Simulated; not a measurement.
# The potential across 1T-HfSSe monolayer

1T-HfSSe monolayer between vacuum on both sides (PBE-D3(BJ), 18 × 18 k-points in the plane). The curve is the electrostatic potential energy of an electron, averaged over planes parallel to the surface; zero is the valence edge.

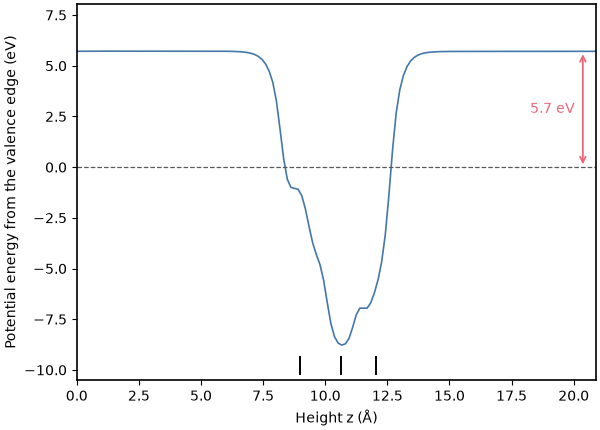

Away from the layers the potential is flat, and its height above the valence edge is the ionisation energy: 5.7 eV on both faces. The ticks at the foot mark the three atomic layers, 3.0 Å from the first to the last. Near the atoms the curve depends on how their cores are smoothed; only its flat parts count here. PBE puts the valence edge too high as a rule, so measured ionisation energies tend to be larger. Whether such a sheet can be made isn't tested here.

Unless a measurement is named, the values are calculated.

Cost of the run (SCF, bands and DOS, PBE-D3(BJ), HfSeS, 3 atoms, k-mesh 18×18×1, cutoff 420 eV): 17 s of wall time on 2 threads of Intel Xeon Platinum 8488C (Sapphire Rapids), shared host.
